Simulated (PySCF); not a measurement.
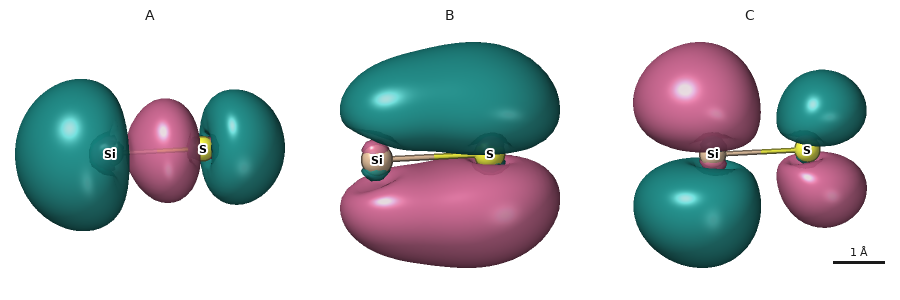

The picture shows: SiS. Three frontier orbitals, each drawn at the value that holds 80 % of its norm (teal and pink are the two phases), in no order; of a degenerate pair one member is drawn.

These are results of PySCF 2.14.0, PBE0/x2c-TZVPPall, spin-free X2C-1e, Gaussian nucleus, at a bond length of 1.934 Å, not measurements.

**Label each orbital by symmetry, say whether it is occupied, and order them by energy.**

Orbital B: π, occupied, −8.20 eV; mainly on S (75 %).
Orbital A: σ, occupied, −8.02 eV; shared between the atoms (Si 60 %, S 40 %).
Orbital C: π, empty, −2.30 eV; mainly on Si (80 %).
